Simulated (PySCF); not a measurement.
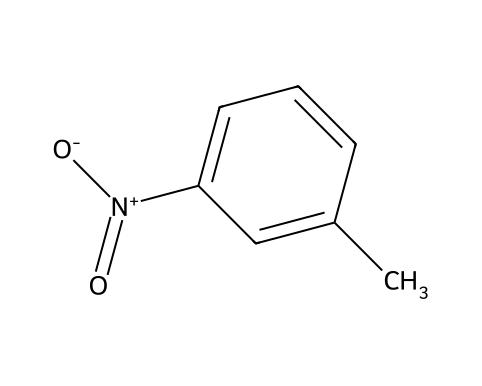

The drawing above gives the connectivity. The computed structure is the end point of a PBE0-D3(BJ)/def2-SVP optimisation. No frequency run is at hand to confirm it as a minimum.

What does the molecule look like in three dimensions?

Formula C7H7NO2. As SMILES it reads `Cc1cccc([N+](=O)[O-])c1`. Independent rings (smallest set): 1 of 6 members, 1 of them aromatic. Coordination: 1 C tetrahedral; 6 C trigonal planar; 1 N trigonal planar.

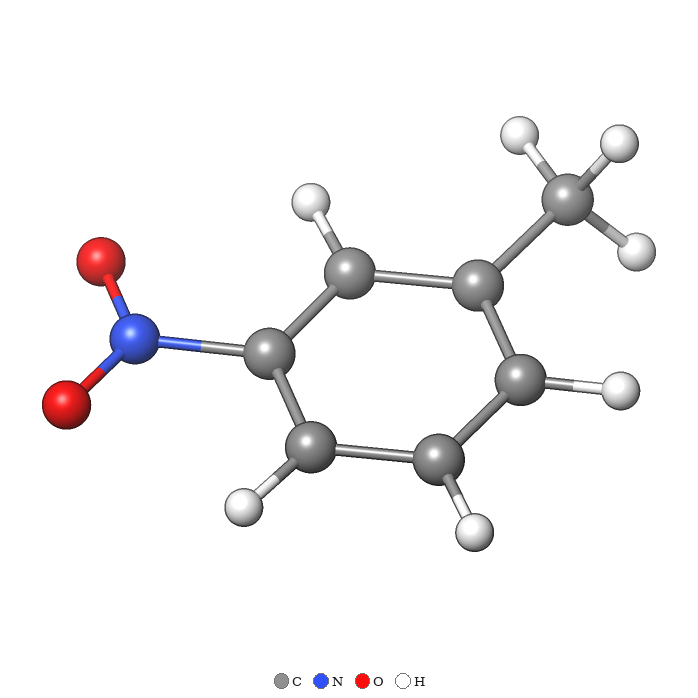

The PBE0-D3(BJ)/def2-SVP geometry optimisation behind this (17 atoms in its input) needed 1.7 min (wall time) on one thread of Arm Neoverse V2, with a peak memory of 0.72 GiB. The host was shared with other jobs, which can slow a run.
